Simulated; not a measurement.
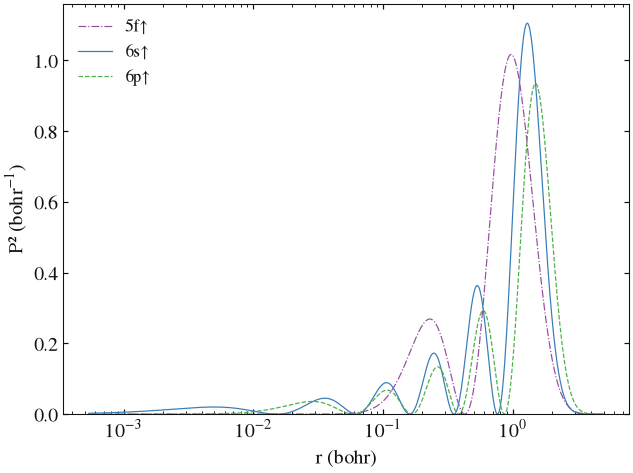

System: Np⁶⁺ (Z = 93, 87 electrons), configuration [Rn] 5f1 (high spin). Theory: scalar-relativistic Kohn-Sham, r2SCAN, spin-polarised, spherical densities, finite nucleus (computed with the in-house radial solver).

The plot shows the radial probability densities P² of 5f up, 6p up and 6s up.

> What does the plot show?

5f up: outer maximum at 0.968 bohr, ⟨r⟩ = 1.17 bohr, 1 node, eigenvalue −74.0 eV; 6s up: outer maximum at 1.29 bohr, ⟨r⟩ = 1.37 bohr, 5 nodes, eigenvalue −119.1 eV; 6p up: outer maximum at 1.49 bohr, ⟨r⟩ = 1.60 bohr, 4 nodes, eigenvalue −88.7 eV.

The run behind this took 0.3 s of wall time on one thread (processor not recorded).
